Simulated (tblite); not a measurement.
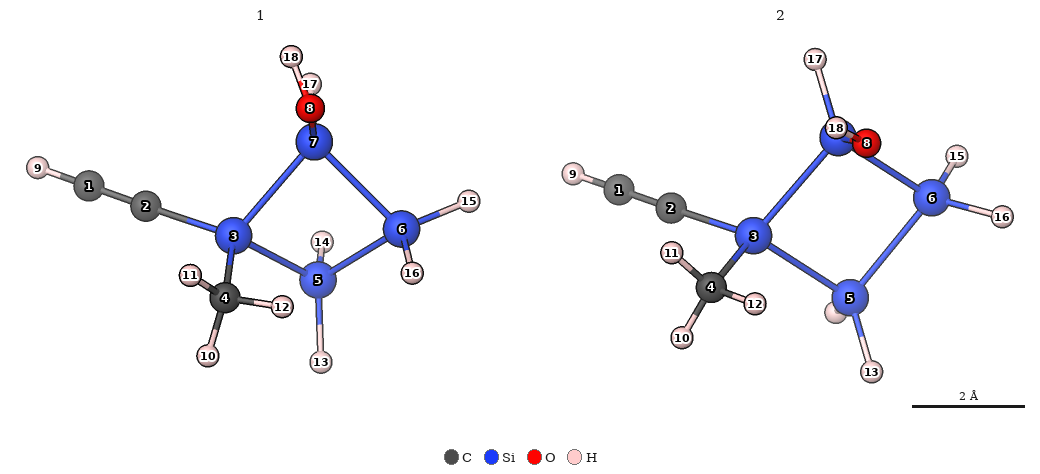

Two geometries of C3H10OSi4, drawn at one scale. One is the start of a relaxation, the other its converged end. A ball-and-stick model, seen at a tilt.

Theory: tblite, GFN2-xTB geometry optimisation, gas phase. 

> Which one is relaxed?

Structure 2 is the relaxed one. Over 135 geometry steps the energy falls by 128.6 kJ/mol. The atom that moves furthest after the best rigid fit is H16 (2.02 Å). By element the largest moves are H 2.02 Å, O 0.92 Å, Si 0.87 Å, C 0.64 Å. Near-neighbour distances that change, for instance: Si3–Si6 3.011 → 3.342 Å, Si3–Si5 2.230 → 2.381 Å, Si3–Si7 2.247 → 2.377 Å, Si5–Si6 2.249 → 2.358 Å. Bond angles that change, for instance: Si7–O8–H18 105.5° → 122.4°, H13–Si5–H14 116.4° → 102.5°, H15–Si6–H16 116.3° → 102.8°. Among other motions, torsion angles change about Si3–Si7 by about 45°, Si6–Si7 by about 40°, Si5–Si6 by about 35°.

Time and hardware: the GFN2-xTB geometry optimisation behind this (18 atoms in its input) took 1.9 s of wall time on one thread of Intel Xeon Platinum 8488C, with a peak memory of 0.18 GiB. The host was shared with other jobs, which can slow a run.
